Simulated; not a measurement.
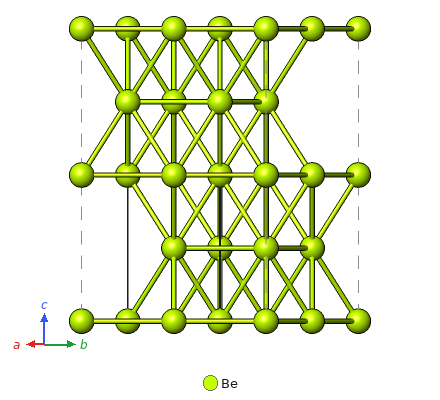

Be (P6_3/mmc, No. 194): the input geometry of a calculation; the starting structure was generated, so it need not be a known form of this composition.

```
Be
1.0
     2.25944    0.00000    0.00000
    -1.12972    1.95673    0.00000
     0.00000    0.00000    7.16564
Be
4
Direct
  0.00000 0.00000 0.00000
  0.00000 0.00000 0.50000
  0.33333 0.66667 0.25000
  0.66667 0.33333 0.75000
```

Question: What will a map of the projected electrostatic potential along [210] show? Computed as the sum of neutral-atom potentials (tabulated electron scattering factors, B = 0.5 Å²) projected along the beam and smoothed by 0.25 Å; brighter is more positive. The display is stretched by a gamma of 0.7; percentages refer to the linear signal.

Answer: The columns repeat on a rectangular net of 1.13 × 1.79 Å (plane group p2mm). All columns are alike (Be). The shortest distance between visible columns is 1.13 Å in projection. Along the beam the structure repeats every 3.91 Å (by the cell; the image doesn't show it).

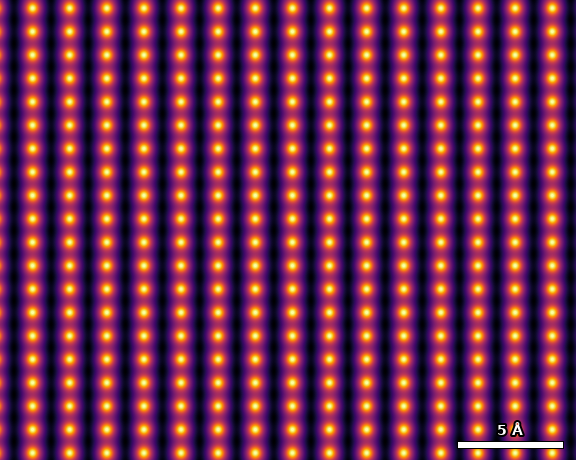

The simulated image.

Question: What mean inner potential do neutral atoms give for this crystal?

Answer: About 18 V (the sum of the forward scattering factors over the cell volume; bonding usually lowers the true value).

The calculation behind this (4 atoms in its input) took 1.6 s (wall time) on 2 threads (processor not recorded). The program was a development build.
